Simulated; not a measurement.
**Ligand exchange: CH5Cl3Si2 + C4H10O → CH6Cl2Si2 + C4H9ClO**

Species: CH5Cl3Si2 `Cl[SiH2]C[SiH](Cl)Cl`, singlet; C4H10O (diethyl ether) `CCOCC`, singlet; CH6Cl2Si2 `[SiH3]C[SiH](Cl)Cl`, singlet; C4H9ClO (2-chloroethyl ethyl ether) `CCOCCCl`, singlet. The partners trade Cl for H: Si–Cl and C–H bonds give way to Si–H and C–Cl.

Shapes, held fixed at every level: PBE0-D4/def2-TZVP. Flexible molecules stand in one conformer, not always the lowest. Programs: an electronic-structure code. Electronic energies: no zero-point or thermal term.

```json
{"level": "SPW92/def2-TZVPP", "kind": "LDA", "ΔE (kJ/mol)": "+153.7"}
{"level": "PBE-D4/def2-TZVPP", "kind": "GGA", "ΔE (kJ/mol)": "+154.7"}
{"level": "wB97M-V/def2-TZVPP", "kind": "range-separated hybrid", "ΔE (kJ/mol)": "+160.7"}
{"level": "B2PLYP/def2-TZVPP", "kind": "double hybrid", "ΔE (kJ/mol)": "+159.3"}
{"level": "MP2/def2-SVP", "kind": "perturbation theory", "ΔE (kJ/mol)": "+157.9"}
{"level": "CCSD/def2-SVP", "kind": "coupled cluster or CI", "ΔE (kJ/mol)": "+153.3"}
{"level": "MP2/def2-TZVPP", "kind": "perturbation theory", "ΔE (kJ/mol)": "+163.3"}
```

MP2/def2-TZVPP gives ΔE = +163.3 kJ/mol; the levels span +153.3 to +163.3. The median of the levels is +157.9. No measured value is set beside it here.

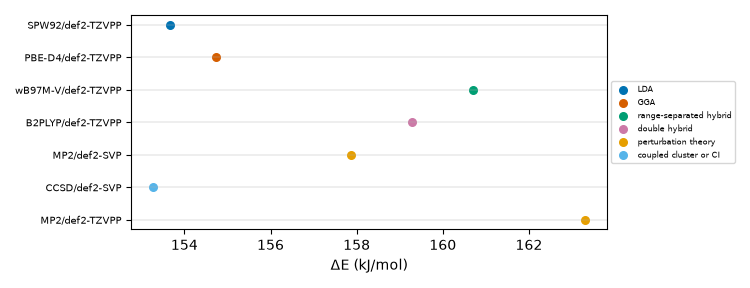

The values of the table, level by level.

Timing: 27 timed runs behind this (inputs of 11 to 15 atoms) took 0.85 s to 4.6 min of wall time each (median 5 s), on 2 to 4 threads of various AMD EPYC, Arm Neoverse and Intel Xeon processors (where recorded), plus one NVIDIA H100 GPU for 12 of the runs. Some hosts and some GPUs were shared, and the program was a development build.
